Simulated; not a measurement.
# C2H6FIn (charge +1): geometry relaxation

The run: geometry relaxation of C2H6FIn, charge +1, multiplicity 2. Method and program: wB97X-V/def2-SVP, UKS, core potentials def2-SVP.

The geometry comes from this level: PBE0-D4/def2-TZVP. Figures and captions count atoms from 1; the log counts them from 0 in places.

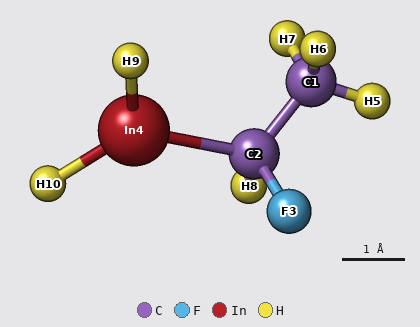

*The input geometry (ball-and-stick view, seen at a tilt; atoms are numbered from 1 in the order of the input). Sticks mark near contacts.*

Bond lengths as drawn: C–C 1.50 Å, C–F 1.41 Å, C–H 1.09 to 1.10 Å, C–In 2.20 Å and H–In 1.73 Å.

Input
```yaml
basis:
  gaussian:
    orbitals: def2-SVP
crystal:
  periodic: [false, false, false]
  atoms:
    - {symbol: C, position_ang: [-0.140800, 1.253600, -0.575200]}
    - {symbol: C, position_ang: [0.633800, 0.180000, 0.137200]}
    - {symbol: F, position_ang: [0.870200, 0.597100, 1.467800]}
    - {symbol: In, position_ang: [-0.385200, -1.745500, 0.423800]}
    - {symbol: H, position_ang: [0.391300, 2.210500, -0.541500]}
    - {symbol: H, position_ang: [-1.131900, 1.397600, -0.139100]}
    - {symbol: H, position_ang: [-0.271900, 0.979300, -1.626600]}
    - {symbol: H, position_ang: [1.621200, 0.055100, -0.315800]}
    - {symbol: H, position_ang: [-2.079900, -1.696200, 0.762700]}
    - {symbol: H, position_ang: [0.493100, -3.231500, 0.406600]}
total_charge: 1
magnetization:
  spin_polarized: true
  initial_magnetization: 1
relax: {}
hamiltonian:
  xc: {name: wB97X-V}
```

Machine: 1 thread of Intel Xeon @ 2.50GHz (Skylake/Cascade Lake), 32 GiB of memory available, shared host.

Launched with:
```bash
dft run molecule.yaml --threads 1 --pin off --max-ram 3480MiB --events-out events.jsonl --progress --plain --runs-dir runs
```

What the program printed
```
The last accepted step is kept in runs//last_step.txt (removed where the run ends without a failure and the disk answers)
Functional definition: wB97X-V
  name "wB97X-V"
  parameter omega = 0.3/bohr
  parameter cx = 0.167
  parameter cx1 = 0.603
  parameter cx2 = 1.194
  parameter css0 = 0.556
  parameter css1 = -0.257
  parameter cos0 = 1.219
  parameter cos1 = -1.850
  parameter b = 6.0
  parameter c = 0.01
  exchange = spin_sum(e_x_unif_sr(omega)*poly(b97_u_x, 1 - cx, cx1, cx2)) + cx*exact_x_sr(omega) + exact_x_lr(omega)
  correlation = spin_sum(e_c_pw_same_spin*poly(b97_u_same, css0, css1))
      + integral(e_c_pw_opposite_spin*poly(b97_u_opposite, cos0, cos1)) + vv10(b, c)
1160 factors; integrals over basis functions are off by at most 3.7e-4 eV
348 factors; integrals over basis functions are off by at most 7.6e-7 eV
mean field evaluation 1: about -10034.5883 eV, gradient 4.5e1 eV
mean field evaluation 2: about -10016.4035 eV, gradient 8.0e1 eV
mean field evaluation 4: about -10044.5136 eV, gradient 4.8e0 eV
mean field evaluation 8: about -10044.7504 eV, gradient 2.9e-1 eV
mean field evaluation 16: about -10046.1852 eV, gradient 2.5e-1 eV
mean field -10046.18870250 eV, -369.1906252656 hartree, gradient 3.4e-5 eV, S^2 0.755448; 2 other end points of the search recorded, 0 dependent functions left out
the calculation of the forces begins
reference -10046.18870029 eV, -369.1906251845 hartree; 24, 23 occupied and 74, 75 virtual orbitals, 1160 factors
relax step   1: F+E_penalty+E_count = -10046.18870250 eV  Δ(F+E_penalty+E_count) = +0.000e0 eV  max|allowed force component| = 5.315e0 eV/Å  Δτ_max = 0.0000 Å  (87 SCF iters, accepted)
these checks for a lower state are left out or cut short: starts, cluster_reference, orbital_swaps, neighbouring_geometries, increment
1160 factors; integrals over basis functions are off by at most 3.9e-4 eV
348 factors; integrals over basis functions are off by at most 8.1e-7 eV
mean field evaluation 32: about -10047.1395 eV, gradient 2.3e-5 eV
mean field -10047.13947956 eV, -369.2255656780 hartree, gradient 6.4e-5 eV, S^2 0.753659; 0 other end points of the search recorded, 0 dependent functions left out
[... from here on the field's lines of each further geometry are left out, up to the last ...]
relax step   2: F+E_penalty+E_count = -10047.13947956 eV  Δ(F+E_penalty+E_count) = -9.508e-1 eV  max|allowed force component| = 1.770e0 eV/Å  Δτ_max = 0.1999 Å  (37 SCF iters, accepted)
relax step   3: F+E_penalty+E_count = -10047.35812060 eV  Δ(F+E_penalty+E_count) = -2.186e-1 eV  max|allowed force component| = 7.909e-1 eV/Å  Δτ_max = 0.1800 Å  (35 SCF iters, accepted)
relax step   4: F+E_penalty+E_count = -10047.37662768 eV  Δ(F+E_penalty+E_count) = -1.851e-2 eV  max|allowed force component| = 5.551e-1 eV/Å  Δτ_max = 0.1654 Å  (36 SCF iters, accepted)
relax step   5: F+E_penalty+E_count = -10047.39946957 eV  Δ(F+E_penalty+E_count) = -2.284e-2 eV  max|allowed force component| = 2.473e-1 eV/Å  Δτ_max = 0.1183 Å  (36 SCF iters, accepted)
relax step   6: F+E_penalty+E_count = -10047.40718300 eV  Δ(F+E_penalty+E_count) = -7.713e-3 eV  max|allowed force component| = 2.798e-1 eV/Å  Δτ_max = 0.0754 Å  (31 SCF iters, accepted)
relax step   7: F+E_penalty+E_count = -10047.41793974 eV  Δ(F+E_penalty+E_count) = -1.076e-2 eV  max|allowed force component| = 2.964e-1 eV/Å  Δτ_max = 0.1635 Å  (35 SCF iters, accepted)
relax step   8: F+E_penalty+E_count = -10047.42214930 eV  Δ(F+E_penalty+E_count) = -4.210e-3 eV  max|allowed force component| = 1.366e-1 eV/Å  Δτ_max = 0.0348 Å  (30 SCF iters, accepted)
relax step   9: F+E_penalty+E_count = -10047.42355296 eV  Δ(F+E_penalty+E_count) = -1.404e-3 eV  max|allowed force component| = 9.178e-2 eV/Å  Δτ_max = 0.0408 Å  (31 SCF iters, accepted)
relax step  10: F+E_penalty+E_count = -10047.42408706 eV  Δ(F+E_penalty+E_count) = -5.341e-4 eV  max|allowed force component| = 5.552e-2 eV/Å  Δτ_max = 0.0200 Å  (31 SCF iters, accepted)
relax step  11: F+E_penalty+E_count = -10047.42419323 eV  Δ(F+E_penalty+E_count) = -1.062e-4 eV  max|allowed force component| = 1.241e-2 eV/Å  Δτ_max = 0.0055 Å  (29 SCF iters, accepted)
relax step  12: F+E_penalty+E_count = -10047.42423010 eV  Δ(F+E_penalty+E_count) = -3.687e-5 eV  max|allowed force component| = 1.644e-2 eV/Å  Δτ_max = 0.0054 Å  (28 SCF iters, accepted)
the calculation of the forces begins
reference -10047.42424925 eV, -369.2360307712 hartree; 24, 23 occupied and 74, 75 virtual orbitals, 1160 factors
relax step  13: F+E_penalty+E_count = -10047.42425132 eV  Δ(F+E_penalty+E_count) = -2.122e-5 eV  max|allowed force component| = 4.031e-3 eV/Å  Δτ_max = 0.0047 Å  (25 SCF iters, accepted)
```

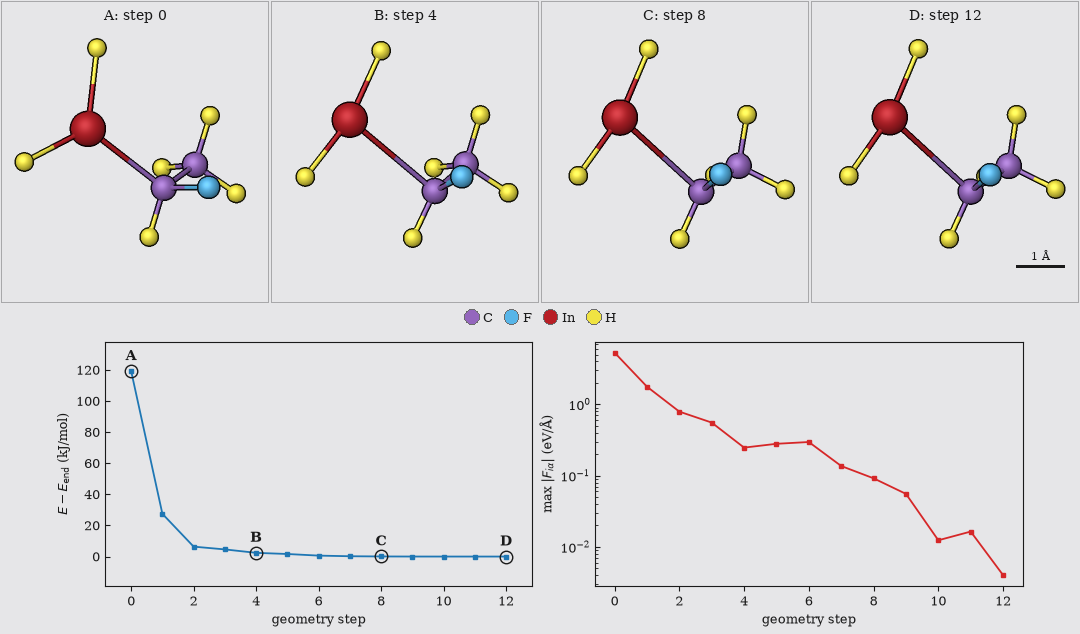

*Frames of the relaxation (ball-and-stick view, seen at a tilt) above the curves, on which the letters mark them (the first geometry is step 0 here and step 1 in the log).*

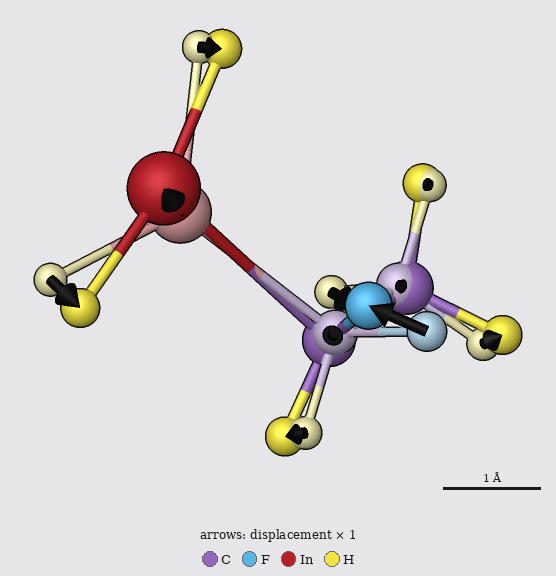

*Start (faint) and end (solid) with the displacements as black arrows, at true length (ball-and-stick view, seen at a tilt). The two geometries are laid on each other by the best rigid fit.*

The energy falls by 119.2 kJ/mol in 12 geometry steps. The largest force component goes from 5.3 to 0.004 eV/Å. The atom that moves furthest after the best rigid fit is F3 (0.66 Å). Largest moves by element: F 0.66 Å, H 0.49 Å, In 0.47 Å, C 0.25 Å. Distances before and after: C2–In4 2.197 → 2.722 Å, In4–H10 1.726 → 1.671 Å, C2–F3 1.414 → 1.379 Å, C1–C2 1.503 → 1.474 Å. Among the angles that change: H9–In4–H10 121.7° → 167.6°, F3–C2–In4 102.3° → 64.1°, C2–In4–H10 121.1° → 96.6°. (Atoms are counted from 1 in the order of the input.)

```
1160 factors; integrals over basis functions are off by at most 3.7e-4 eV
348 factors; integrals over basis functions are off by at most 8.3e-7 eV
mean field -10047.42425132 eV, -369.2360308471 hartree, gradient 8.0e-5 eV, S^2 0.752991; 1 other end points of the search recorded, 0 dependent functions left out
the calculation of the forces begins
reference -10047.42424925 eV, -369.2360307712 hartree; 24, 23 occupied and 74, 75 virtual orbitals, 1160 factors
Total energy: -10047.42424925 eV, -369.2360307712 hartree
Atom 0 at    -0.137338     1.358471    -0.616377 Å, force     0.000420     0.002462    -0.001813 eV/Å
Atom 1 at     0.656746     0.222691    -0.115038 Å, force    -0.003712    -0.000168    -0.002944 eV/Å
Atom 2 at     0.619493     0.032806     1.249941 Å, force     0.001624    -0.000057     0.004031 eV/Å
Atom 3 at    -0.536130    -2.071970     0.732841 Å, force    -0.000331     0.000341     0.000173 eV/Å
Atom 4 at     0.341706     2.307855    -0.302330 Å, force     0.000149    -0.000778     0.000395 eV/Å
Atom 5 at    -1.165401     1.357838    -0.219467 Å, force    -0.000074    -0.002196    -0.000049 eV/Å
Atom 6 at    -0.161965     1.340835    -1.716259 Å, force     0.000185     0.000983    -0.000356 eV/Å
Atom 7 at     1.625297    -0.089600    -0.531156 Å, force     0.001407    -0.000614     0.000760 eV/Å
Atom 8 at    -2.078620    -1.434839     0.816796 Å, force     0.000307     0.000049     0.000311 eV/Å
Atom 9 at     0.836112    -3.024087     0.700948 Å, force     0.000026    -0.000021    -0.000508 eV/Å
Dipole moment:    -0.005437     0.044802    -0.313145 e Å
```

Trajectory as extended XYZ (Å, eV, eV/Å), 13 frames, from step=1 to step=13
```
10
Properties=species:S:1:pos:R:3:forces:R:3 step=1 energy=-10046.18870
C    -0.1408    1.2536   -0.5752   -0.9677  -1.3754  -0.1945
C     0.6338    0.1800    0.1372    1.8438   5.3146   1.7923
F     0.8702    0.5971    1.4678   -0.7288  -1.5733  -1.9544
In   -0.3852   -1.7455    0.4238   -1.4107  -2.6748   0.6666
H     0.3913    2.2105   -0.5415    0.4690   0.1660   0.2722
H    -1.1319    1.3976   -0.1391   -0.3275   0.2287   0.1839
H    -0.2719    0.9793   -1.6266   -0.0108  -0.0312  -0.3005
H     1.6212    0.0551   -0.3158    0.4558  -1.2450  -0.1450
H    -2.0799   -1.6962    0.7627    0.2460   0.6514  -0.1466
H     0.4931   -3.2315    0.4066    0.4307   0.5388  -0.1740
10
Properties=species:S:1:pos:R:3:forces:R:3 step=2 energy=-10047.13948
C    -0.1792    1.2516   -0.5928    0.1855  -0.4490   0.2536
C     0.6734    0.2597    0.1325    0.9497   1.1231   1.1705
F     0.8276    0.4897    1.4919   -0.4347  -0.4662  -1.7701
In   -0.4500   -1.8614    0.4878   -0.6069  -1.0917   0.2186
H     0.3764    2.2055   -0.5427    0.0038   0.1704  -0.0451
H    -1.1663    1.4076   -0.1343   -0.0167  -0.0072   0.1158
H    -0.2980    0.9737   -1.6501    0.0603  -0.0195  -0.0350
H     1.6554   -0.0679   -0.3008   -0.5707  -0.0183   0.1713
H    -2.1111   -1.4994    0.7471    0.4530   0.2255  -0.0740
H     0.6719   -3.1591    0.3614   -0.0233   0.5330  -0.0057
10
Properties=species:S:1:pos:R:3:forces:R:3 step=3 energy=-10047.35812
C    -0.1778    1.2545   -0.5993    0.3494   0.0314   0.1620
C     0.6730    0.2582    0.0971    0.4506  -0.2300   0.4802
F     0.7478    0.3669    1.4549   -0.1747  -0.0873  -0.7909
In   -0.5260   -1.9839    0.5371    0.0068  -0.1062   0.0230
H     0.3644    2.2203   -0.5073   -0.1629   0.0474  -0.1090
H    -1.1697    1.3794   -0.1346    0.0508  -0.0389   0.0038
H    -0.2713    1.0119   -1.6700    0.0052   0.0230   0.0633
H     1.6388   -0.1262   -0.3188   -0.5167   0.2591   0.1197
H    -2.0792   -1.3477    0.7671    0.2390  -0.1014  -0.0148
H     0.7999   -3.0333    0.3738   -0.2475   0.2028   0.0628
10
Properties=species:S:1:pos:R:3:forces:R:3 step=4 energy=-10047.37663
C    -0.1447    1.3014   -0.5912   -0.2511  -0.1325   0.0810
C     0.6790    0.2770    0.0835   -0.5020   0.1219   0.0388
F     0.6586    0.2944    1.4283    0.0350  -0.0893   0.1323
In   -0.5261   -2.0568    0.5396    0.0216   0.1381  -0.0158
H     0.4067    2.2587   -0.6432    0.0507   0.0550   0.0635
H    -1.0803    1.4672   -0.0267    0.0752   0.0571  -0.1597
H    -0.3646    0.9981   -1.6272   -0.0207   0.0378   0.0022
H     1.6303   -0.0622   -0.3122    0.5551  -0.2195  -0.1777
H    -2.0634   -1.4059    0.7000    0.0494  -0.0195   0.0083
H     0.8045   -3.0718    0.4489   -0.0132   0.0510   0.0271
10
Properties=species:S:1:pos:R:3:forces:R:3 step=5 energy=-10047.39947
C    -0.1567    1.2761   -0.5942    0.0167   0.0724  -0.0559
C     0.6789    0.2416    0.0552    0.0138   0.1016  -0.2473
F     0.6696    0.2319    1.4044   -0.0051  -0.0394   0.1688
In   -0.5296   -1.9974    0.5568   -0.0091  -0.0290   0.0401
H     0.3718    2.2554   -0.5302   -0.1095  -0.1502   0.0047
H    -1.1334    1.3822   -0.0889    0.0909   0.0237  -0.0893
H    -0.2974    1.0455   -1.6670    0.0199   0.0525   0.1786
H     1.6503   -0.0848   -0.3491   -0.0122  -0.0101  -0.0066
H    -2.0603   -1.3525    0.7498   -0.0180  -0.0051  -0.0052
H     0.8067   -2.9981    0.4631    0.0126  -0.0164   0.0121
10
Properties=species:S:1:pos:R:3:forces:R:3 step=6 energy=-10047.40718
C    -0.1545    1.2956   -0.6022    0.0977   0.0692  -0.0241
C     0.6703    0.2396    0.0260    0.1051   0.0121  -0.2798
F     0.6598    0.1990    1.3788   -0.0222  -0.0318   0.1405
In   -0.5281   -2.0163    0.5903   -0.0010  -0.0178   0.0334
H     0.3688    2.2711   -0.4815   -0.0891  -0.1122  -0.0093
H    -1.1449    1.3847   -0.1258    0.0334   0.0017  -0.0303
H    -0.2634    1.1103   -1.6855    0.0159   0.0160   0.1297
H     1.6432   -0.0904   -0.3829   -0.1406   0.0450   0.0392
H    -2.0638   -1.3777    0.7775    0.0094  -0.0034  -0.0097
H     0.8125   -3.0158    0.5051   -0.0086   0.0212   0.0104
10
Properties=species:S:1:pos:R:3:forces:R:3 step=7 energy=-10047.41794
C    -0.1442    1.3348   -0.6139    0.1463   0.0920   0.0021
C     0.6539    0.2196   -0.0574    0.1006   0.1077  -0.2964
F     0.6185    0.0689    1.3041    0.0009   0.0644   0.0318
In   -0.5280   -2.0426    0.6728   -0.0159  -0.0853   0.0502
H     0.3592    2.3004   -0.3707   -0.0904  -0.1895  -0.0340
H    -1.1595    1.3750   -0.1881   -0.0059  -0.0059  -0.0059
H    -0.1976    1.2568   -1.7160    0.0233  -0.0220   0.2008
H     1.6274   -0.0962   -0.4733   -0.1318   0.0265   0.0879
H    -2.0707   -1.4099    0.8163    0.0187  -0.0168  -0.0247
H     0.8409   -3.0069    0.6260   -0.0458   0.0288  -0.0117
10
Properties=species:S:1:pos:R:3:forces:R:3 step=8 energy=-10047.42215
C    -0.1407    1.3426   -0.6142    0.0655   0.0782  -0.0331
C     0.6616    0.2242   -0.0794    0.0399   0.0437  -0.0637
F     0.6292    0.0658    1.2853   -0.0225  -0.0107  -0.0276
In   -0.5403   -2.0587    0.7011    0.0230   0.0073  -0.0009
H     0.3533    2.3053   -0.3506   -0.0708  -0.1339  -0.0296
H    -1.1600    1.3648   -0.1937    0.0305   0.0008  -0.0228
H    -0.1862    1.2802   -1.7159    0.0000   0.0047   0.1366
H     1.6355   -0.0827   -0.4934   -0.0639  -0.0026   0.0323
H    -2.0853   -1.4293    0.8139    0.0149   0.0013   0.0002
H     0.8326   -3.0121    0.6467   -0.0166   0.0111   0.0085
10
Properties=species:S:1:pos:R:3:forces:R:3 step=9 energy=-10047.42355
C    -0.1401    1.3535   -0.6150    0.0410   0.0165  -0.0277
C     0.6622    0.2279   -0.1026   -0.0424  -0.0271  -0.0844
F     0.6129    0.0390    1.2591    0.0273   0.0025   0.0918
In   -0.5326   -2.0654    0.7217   -0.0162  -0.0223  -0.0054
H     0.3469    2.3075   -0.3250   -0.0293  -0.0105  -0.0165
H    -1.1632    1.3613   -0.2050    0.0193  -0.0082   0.0011
H    -0.1783    1.3137   -1.7150    0.0048   0.0179   0.0317
H     1.6344   -0.0829   -0.5124   -0.0093   0.0191   0.0062
H    -2.0738   -1.4248    0.8124    0.0046  -0.0005  -0.0001
H     0.8315   -3.0299    0.6816    0.0003   0.0127   0.0034
10
Properties=species:S:1:pos:R:3:forces:R:3 step=10 energy=-10047.42409
C    -0.1379    1.3571   -0.6159   -0.0011  -0.0026  -0.0107
C     0.6580    0.2231   -0.1133   -0.0103   0.0028   0.0555
F     0.6152    0.0313    1.2528    0.0052   0.0054  -0.0438
In   -0.5368   -2.0727    0.7270    0.0036   0.0093   0.0135
H     0.3454    2.3078   -0.3123   -0.0052  -0.0041   0.0015
H    -1.1631    1.3594   -0.2114    0.0065   0.0012  -0.0030
H    -0.1704    1.3321   -1.7158    0.0010   0.0046   0.0062
H     1.6303   -0.0841   -0.5238    0.0059  -0.0056  -0.0076
H    -2.0767   -1.4300    0.8149   -0.0030  -0.0068  -0.0060
H     0.8360   -3.0240    0.6976   -0.0026  -0.0042  -0.0056
10
Properties=species:S:1:pos:R:3:forces:R:3 step=11 energy=-10047.42419
C    -0.1375    1.3575   -0.6161    0.0022  -0.0018  -0.0034
C     0.6576    0.2230   -0.1133    0.0073   0.0065   0.0124
F     0.6182    0.0329    1.2522   -0.0026   0.0025  -0.0106
In   -0.5365   -2.0711    0.7320    0.0001  -0.0028  -0.0064
H     0.3445    2.3082   -0.3103   -0.0010  -0.0035   0.0039
H    -1.1630    1.3592   -0.2131   -0.0042   0.0020  -0.0014
H    -0.1683    1.3347   -1.7159    0.0007  -0.0011   0.0028
H     1.6288   -0.0859   -0.5260   -0.0030  -0.0036  -0.0042
H    -2.0793   -1.4346    0.8134   -0.0003   0.0013   0.0036
H     0.8353   -3.0238    0.6970    0.0007   0.0004   0.0033
10
Properties=species:S:1:pos:R:3:forces:R:3 step=12 energy=-10047.42423
C    -0.1377    1.3576   -0.6160    0.0071   0.0056  -0.0026
C     0.6579    0.2233   -0.1133   -0.0164  -0.0035  -0.0075
F     0.6195    0.0334    1.2514    0.0055   0.0009   0.0084
In   -0.5362   -2.0710    0.7313   -0.0017  -0.0004  -0.0006
H     0.3421    2.3078   -0.3054   -0.0015  -0.0012  -0.0016
H    -1.1650    1.3584   -0.2172    0.0007  -0.0056   0.0015
H    -0.1644    1.3368   -1.7158    0.0008   0.0033  -0.0002
H     1.6266   -0.0888   -0.5293    0.0038   0.0009   0.0022
H    -2.0787   -1.4337    0.8155    0.0016  -0.0002   0.0004
H     0.8357   -3.0237    0.6987    0.0001   0.0003   0.0000
10
Properties=species:S:1:pos:R:3:forces:R:3 step=13 energy=-10047.42425
C    -0.1373    1.3585   -0.6164    0.0004   0.0025  -0.0018
C     0.6567    0.2227   -0.1150   -0.0037  -0.0002  -0.0029
F     0.6195    0.0328    1.2499    0.0016  -0.0001   0.0040
In   -0.5361   -2.0720    0.7328   -0.0003   0.0003   0.0002
H     0.3417    2.3079   -0.3023    0.0001  -0.0008   0.0004
H    -1.1654    1.3578   -0.2195   -0.0001  -0.0022   0.0000
H    -0.1620    1.3408   -1.7163    0.0002   0.0010  -0.0004
H     1.6253   -0.0896   -0.5312    0.0014  -0.0006   0.0008
H    -2.0786   -1.4348    0.8168    0.0003   0.0000   0.0003
H     0.8361   -3.0241    0.7009    0.0000   0.0000  -0.0005
```

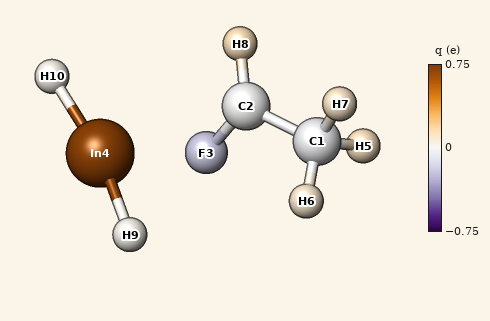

*Mulliken charges, as the colour of each atom (ball-and-stick view, seen at a tilt; atoms are numbered from 1 in the order of the input).*

By element: C −0.02 to 0.00, F −0.20, In +0.71 and H +0.03 to +0.14 e.

Key numbers

```csv
quantity,value
outcome,converged
total energy,−369.236031 hartree
basis functions,98
largest force,0.005 eV/Å
⟨S²⟩,0.753
SCF solution under orbital rotations,stable
wall time,4.8 min
peak memory,0.49 GiB
```
